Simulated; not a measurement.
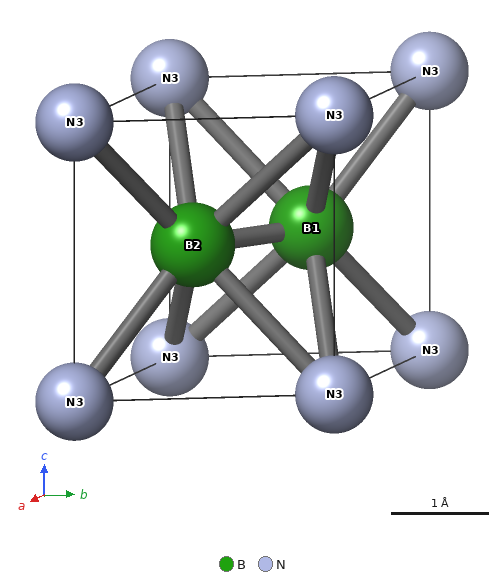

The structure as given in the input (ball-and-stick view of the cell of the calculation, seen slightly off an axis; atoms are numbered from 1 in the order of the input).

**Run report: B₂N, single-point calculation**

The run: single-point calculation of B₂N (3 atoms in the cell). Method and program: DFT PBE, scalar-relativistic, plane waves, PAW, spin-polarised.

The structure was built on a prototype by a generator; it need not be a known phase. It belongs to a series of runs on one base structure; here: AlB2 type (P6/mmm, No. 191). Figures and captions count atoms from 1; the log counts them from 0 in places.

**What the program printed**
```
Engine: dft, x86_64-unknown-linux-gnu
Pseudopotentials: kind: paw
Pseudopotential: B, paw, valence charge 3, recommended cutoff 420 eV (normal), B.paw
Pseudopotential: N, paw, valence charge 5, recommended cutoff 420 eV (normal), N.paw
Functional definition: PBE
  parameter kappa = 0.804
  parameter beta = 0.06672455060314922
  exchange = pbe_x(kappa = kappa, mu = beta*pi^2/3)
  correlation = pbe_c(beta = beta)
Crystal: 3 atoms, lattice volume = 18.753 Å³
Basis set: ecut = 420 eV, 363 PW (Γ), exchange–correlation on 40×40×40 points (8 copies of the dense FFT grid, shifted against one another)
Bands: 10, of which v1, the nominal top of the filled ones, is band 6 counted from 1 (5 counted from 0)
Symmetry: 24 space group operations
Space group: P6/mmm (ITA 191), of the structure as read, at distance tolerance 2.7e-5 Å
Magnetic group: BNS 191.233 (UNI 1463), of the structure as read, at distance tolerance 2.7e-5 Å
k-points: 28 of 216
Non-local potential: B, projectors of the file, l = 0: 2, l = 1: 2, l = 2: 1
Non-local potential: N, projectors of the file, l = 0: 2, l = 1: 2, l = 2: 1
PAW form: soft (Blöchl's): semilocal exchange-correlation on the pseudo side does not see the compensation charge
PAW one-centre angular grid: B, 110 points (default); XC on 64 Gauss nodes
PAW one-centre angular grid: N, 110 points (default); XC on 64 Gauss nodes
Initial density: superposition of atomic densities (chi_scale 0.1, normalization cell, long waves kept (reshape's long-wave potential 0.01 eV rms))
Starting moments: Σ|m| = 1 μB on 1 of 3 sites
Initial wavefunctions: pseudopotential atomic-orbital guess
Functional: x = pbe(κ = 0.804, μ = 0.2195149727645171), c = pbe(β = 0.06672455060314922)
SCF iter   1: F=—  HF=-691.446189 eV  |F-HF|=—  |Δ(HF+E_count)|=         —  Δρ=1.11e-1 (↑1.11e-1 ↓8.16e-2)  dr2=9.13e0  dr2_m=1.17e-1  M=0.449 μB ∫|m|=0.510 μB  β_m=0.30  ethr=3.10e-3  ⟨swp⟩=4.9  Hψ=3236  notcnv=0
preconditioner: auto → none  [metal: Δε(μ)=0.097 eV  Ē_g=13.259 eV  σ=0.100 eV  W_gap=0.47  n_scr=2 (ndim 8)  ℏωp=28.4 eV  f_vac=0.000  D(μ)=0.64/eV (n_scr^D=2)  sad-step TF]
SCF iter   2: F=—  HF=-689.830959 eV  |F-HF|=—  |Δ(HF+E_count)|=    1.62e0  Δρ=6.15e-2 (↑6.15e-2 ↓4.74e-2)  dr2=2.45e0  dr2_m=8.15e-2  M=0.358 μB ∫|m|=0.455 μB  β_m=0.30  ethr=3.10e-3  ⟨swp⟩=2.6  Hψ=1417  notcnv=0  defer=20
SCF iter   3: F=—  HF=-689.354449 eV  |F-HF|=—  |Δ(HF+E_count)|=   4.77e-1  Δρ=4.19e-2 (↑1.84e-2 ↓4.19e-2)  dr2=2.98e-1  dr2_m=8.33e-2  M=0.246 μB ∫|m|=0.353 μB  β_m=0.30  ethr=3.10e-3  ⟨swp⟩=2.4  Hψ=1152  notcnv=0  defer=20
SCF iter   4: F=—  HF=-689.391423 eV  |F-HF|=—  |Δ(HF+E_count)|=   3.70e-2  Δρ=3.85e-2 (↑3.85e-2 ↓1.40e-2)  dr2=4.86e-1  dr2_m=5.36e-2  M=0.241 μB ∫|m|=0.316 μB  β_m=0.30  ethr=2.70e-3  ⟨swp⟩=2.4  Hψ=1334  notcnv=0  defer=25
SCF iter   5: F=—  HF=-689.324543 eV  |F-HF|=—  |Δ(HF+E_count)|=   6.69e-2  Δρ=1.81e-2 (↑1.01e-2 ↓1.81e-2)  dr2=2.24e-2  dr2_m=3.27e-2  M=0.238 μB ∫|m|=0.287 μB  β_m=0.30  ethr=2.70e-3  ⟨swp⟩=2.4  Hψ=990  notcnv=0  defer=26
SCF iter   6: F=—  HF=-689.331016 eV  |F-HF|=—  |Δ(HF+E_count)|=   6.47e-3  Δρ=1.12e-2 (↑1.07e-2 ↓1.12e-2)  dr2=4.06e-4  dr2_m=2.05e-2  M=0.234 μB ∫|m|=0.271 μB  β_m=0.30  ethr=2.04e-4  ⟨swp⟩=1.5  Hψ=830  notcnv=0  defer=22
SCF iter   7: F=—  HF=-689.337199 eV  |F-HF|=—  |Δ(HF+E_count)|=   6.18e-3  Δρ=8.97e-3 (↑8.97e-3 ↓8.73e-3)  dr2=1.61e-5  dr2_m=1.35e-2  M=0.226 μB ∫|m|=0.256 μB  β_m=0.30  ethr=3.69e-6  ⟨swp⟩=2.2  Hψ=798  notcnv=0  defer=22
Mixer restart at iter 7: flushing history
spin-set hold released at iteration 7 (site moments contracting): the magnetisation degrees of freedom join the quasi-Newton model from the next iteration; the mixer history was flushed
SCF iter   8: F=—  HF=-689.341236 eV  |F-HF|=—  |Δ(HF+E_count)|=   4.04e-3  Δρ=7.37e-3 (↑7.25e-3 ↓7.37e-3)  dr2=1.39e-5  dr2_m=9.19e-3  M=0.218 μB ∫|m|=0.242 μB  β_m=0.46  ethr=1.46e-7  ⟨swp⟩=2.0  Hψ=866  notcnv=0  defer=22
SCF iter   9: F=—  HF=-689.349569 eV  |F-HF|=—  |Δ(HF+E_count)|=   8.33e-3  Δρ=4.06e-3 (↑4.06e-3 ↓1.57e-3)  dr2=1.73e-3  dr2_m=1.31e-3  M=0.181 μB ∫|m|=0.190 μB  β_m=0.45  ethr=1.27e-7  ⟨swp⟩=3.3  Hψ=1098  notcnv=0  defer=22
SCF iter  10: F=—  HF=-689.350510 eV  |F-HF|=—  |Δ(HF+E_count)|=   9.41e-4  Δρ=1.10e-3 (↑9.55e-4 ↓1.10e-3)  dr2=1.05e-5  dr2_m=1.77e-4  M=0.153 μB ∫|m|=0.159 μB  β_m=0.71  ethr=1.27e-7  ⟨swp⟩=2.7  Hψ=964  notcnv=0  defer=22
SCF iter  11: F=—  HF=-689.350729 eV  |F-HF|=—  |Δ(HF+E_count)|=   2.19e-4  Δρ=4.94e-4 (↑4.77e-4 ↓4.94e-4)  dr2=2.26e-7  dr2_m=4.05e-5  M=0.142 μB ∫|m|=0.145 μB  β_m=0.86  ethr=9.52e-8  ⟨swp⟩=2.0  Hψ=864  notcnv=0  defer=22
SCF iter  12: F=—  HF=-689.350804 eV  |F-HF|=—  |Δ(HF+E_count)|=   7.50e-5  Δρ=1.50e-4 (↑1.50e-4 ↓1.44e-4)  dr2=4.50e-7  dr2_m=3.63e-6  M=0.135 μB ∫|m|=0.137 μB  β_m=0.93  ethr=2.06e-9  ⟨swp⟩=3.0  Hψ=1156  notcnv=0  defer=22
SCF iter  13: F=—  HF=-689.350810 eV  |F-HF|=—  |Δ(HF+E_count)|=   5.72e-6  Δρ=5.80e-5 (↑5.80e-5 ↓5.40e-5)  dr2=1.38e-8  dr2_m=5.36e-7  M=0.133 μB ∫|m|=0.134 μB  β_m=0.96  ethr=9.09e-10  ⟨swp⟩=4.6  Hψ=2806  notcnv=0
iter 14 did not close the SCF: its close was put off for a magnetic moment that had not settled (scf_convergence_deferred on its scf_iter line)
SCF iter  14: F=-689.350811 eV  HF=-689.350811 eV  |F-HF|=3.76e-8  |Δ(HF+E_count)|=   1.02e-6  Δρ=1.86e-5 (↑1.86e-5 ↓1.68e-5)  dr2=6.03e-10  dr2_m=5.37e-8  M=0.131 μB ∫|m|=0.133 μB  β_m=0.98  ethr=1.26e-10  ⟨swp⟩=5.0  Hψ=2703  notcnv=0
iter 15 did not close the SCF: its close was put off for a magnetic moment that had not settled (scf_convergence_deferred on its scf_iter line)
SCF iter  15: F=-689.350811 eV  HF=-689.350811 eV  |F-HF|=5.37e-10  |Δ(HF+E_count)|=   1.11e-7  Δρ=2.47e-6 (↑2.47e-6 ↓1.95e-6)  dr2=8.58e-11  dr2_m=8.14e-10  M=0.130 μB ∫|m|=0.132 μB  β_m=0.99  ethr=5.48e-12  ⟨swp⟩=1.0  Hψ=1951  notcnv=0
iter 16 did not close the SCF: its close was put off for a magnetic moment that had not settled (scf_convergence_deferred on its scf_iter line)
SCF iter  16: F=-689.350811 eV  HF=-689.350811 eV  |F-HF|=2.23e-11  |Δ(HF+E_count)|=   1.72e-9  Δρ=4.85e-7 (↑4.30e-7 ↓4.85e-7)  dr2=1.97e-12  dr2_m=3.57e-11  M=0.130 μB ∫|m|=0.132 μB  β_m=1.00  ethr=1.00e-12  ⟨swp⟩=1.0  Hψ=1650  notcnv=0
SCF iter  17: F=-689.350811 eV  HF=-689.350811 eV  |F-HF|=2.27e-13  |Δ(HF+E_count)|=  7.57e-11  Δρ=8.16e-8 (↑8.16e-8 ↓4.96e-8)  dr2=5.92e-13  dr2_m=6.30e-13  M=0.130 μB ∫|m|=0.132 μB  ethr=1.00e-12  ⟨swp⟩=1.0  Hψ=1600  notcnv=0
SCF 1 converged in 17 iterations: F = -689.350811 eV  dr2 = 5.92e-13
  greatest PAW one-centre occupation: 0.863 electrons in one spin orbital (limit 2), on the N atom at site 2 (counted from 0), in its partial waves of l = 0
```

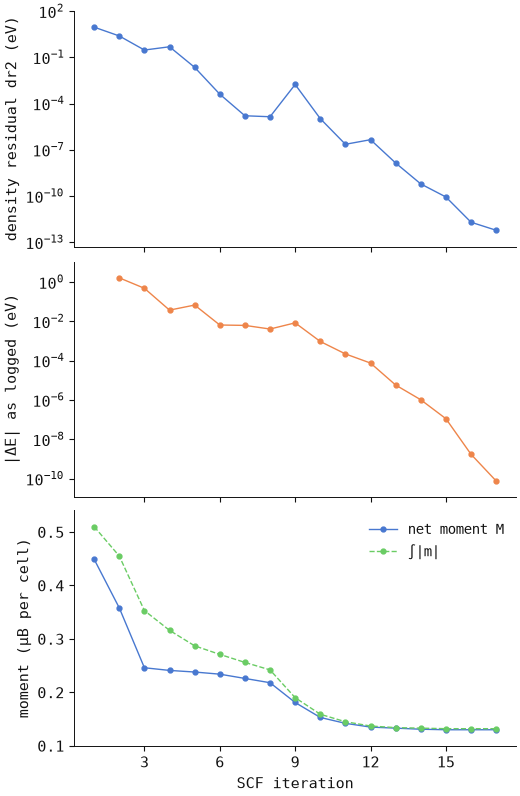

Convergence of the self-consistent field: density residual dr2, size of the energy change and magnetic moment against the SCF iteration. The residual comes down, with one marked jump up, by a factor of about 100, at step 9. The net moment goes from 0.4 to 0.1 μB per cell.

```
SCF converged after 17 iterations
Magnetization: 0.1304 μB (5.5652 up, 5.4348 down)
Absolute magnetization: 0.1322 μB (∫|ρ↑−ρ↓|, with the PAW one-centre terms)
Spin contamination: 0.0003 ħ² per cell (⟨S²⟩ above its minimum at these occupations)
Per-site moments (μB) at R_I (Å): [(0.00792684381993876, 0.6470551413717313), (0.007926843819938734, 0.6470551413717313), (0.09436325234237102, 0.8858677579301729)]
Free energy (F): -689.350811 eV
Harris-Foulkes:  -689.350811 eV  (|F-HF|=2.27e-13)
Internal energy: -689.344977 eV  (E = F + TS)
E sigma→0 (E₀):  -689.347894 eV
Entropy (-TS):   -0.005834 eV (-1.945 meV/atom)
Fermi energy:    11.375093 eV
--- Per-component energies (eV) ---
  E_band       = 43.144685
  E_kinetic    = 226.458242
  E_local      = -155.237229  (includes V_loc(G=0)·N_el)
  E_nonlocal   = 74.753082
  E_hartree    = 36.732615
  E_xc         = -124.896530
  E_vxc        = -153.340724  (∫ρ·V_xc dr)
  E_paw        = -283.204482  (= ΣΔE_a)
  E_vpaw       = -22.953979  (= ΣTr[D̂ρ^β])
  E_aug_tail   = 0.000066  (compensation charges beyond the density's cutoff)
  E_ewald      = -463.950741
  E_smearing   = -0.005834  (= −TS)
  E_closure    = 0.000000  (closes the sum)
  Σ components = -689.350811   (vs F -689.350811, Δ=0.00e0)
--- Forces (eV/Å), atoms counted from 1 ---
  atom   1  B     -0.00000000    -0.00000000     0.00000000
  atom   2  B      0.00000000     0.00000000     0.00000000
  atom   3  N     -0.00000000     0.00000000     0.00000000
  max |Σ_I F_I| component: 6.57e-32 eV/Å
--- Stress (GPa, compression-positive) ---
       75.957597      -0.000000       0.000000
       -0.000000      75.957597       0.000000
        0.000000       0.000000      11.539910
  P = ⅓ Tr σ = 54.4850 GPa (544.850 kbar)
--- Band table (eV; the first three rows and the last of 56) ---
  k-point 0 ↑: bands = ["-8.0193", "4.8329", "5.7473", "9.8591", "9.8591", "11.5167", "11.5167", "17.7240", "21.4956", "23.1770"]
  k-point 1 ↑: bands = ["-7.6641", "1.7646", "8.7386", "10.0496", "10.0496", "11.6383", "11.6383", "17.0435", "22.3013", "22.3013"]
  k-point 2 ↑: bands = ["-6.6731", "-1.2480", "10.4796", "10.4796", "11.5556", "11.8966", "11.8966", "15.6145", "20.7492", "20.7492"]
  k-point 27 ↓: bands = ["-2.2327", "2.0245", "4.5824", "4.5824", "5.0507", "5.0507", "14.9563", "18.9192", "18.9192", "28.3237"]
--- Löwdin populations: 3 sites ---
  site symbol       q [e]    m [muB]
     0      B      2.9299     0.0079
     1      B      2.9299     0.0079
     2      N      5.0760     0.1127
  spilling = 0.005829 (of n_electrons = 11.000000)
```

**File populations.tsv**
```
# site	symbol	l	j	q_up	q_dn
# orbitals = lowdin
# n_electrons = 11.000000
# spilling = 0.005829
0	B	0_2S	-	0.341850	0.337667
0	B	1_2P	-	1.127069	1.123357
1	B	0_2S	-	0.341850	0.337667
1	B	1_2P	-	1.127069	1.123357
2	N	0_2S	-	0.898423	0.888659
2	N	1_2P	-	1.695926	1.592982
```

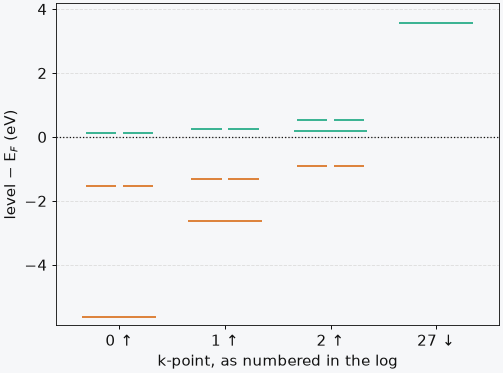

Kohn–Sham levels near the Fermi level (dotted) at the few k-points that the log prints; levels within 0.02 eV of each other stand side by side. The system is metallic on the full mesh.

This output came from the following input.

**The input**
```yaml
crystal:
  lattice:
    - [2.7169269822, 0.0, 0.0]
    - [-1.3584634911, 2.3529277868, 0.0]
    - [0.0, 0.0, 2.9335590339]
  atoms:
    - { symbol: B, position: [0.3333333333, 0.6666666667, 0.5] }
    - { symbol: B, position: [0.6666666667, 0.3333333333, 0.5] }
    - { symbol: "N", position: [0.0, 0.0, 0.0], spin: 1.0 }
basis:
  ecutwfc: 420
kpoints:
  mp_grid: { grid: [6, 6, 6] }
hamiltonian:
  xc: pbe
scf:
  occupations: { method: gaussian, width: 0.1 }
  lower_state_search: "off"
output:
  forces: true
  stress: true
  eigenvalues: true
  populations: true
magnetization:
  spin_polarized: true
```

Launch command:
```bash
dft run input.yaml --threads 1 --pin off --max-ram 2560MiB --backend cpu --events-out ev --progress --plain --runs-dir out
```

**Key numbers**

```tsv
quantity	value
outcome	converged
space group (tolerance 0.01 Å)	P6/mmm (191)
electrons treated	11
free energy	−689.3508 eV
Fermi energy	11.375 eV
gap on the k-point mesh	none (metallic)
net moment of the cell	0.13 μB
integrated absolute moment	0.13 μB
pressure	54.49 GPa
largest force (length of the vector)	under 0.001 eV/Å
hardware	1 thread of Intel Xeon (Granite Rapids), 176 GiB of memory available, shared host
wall time	2 s
peak memory	0.28 GiB
```
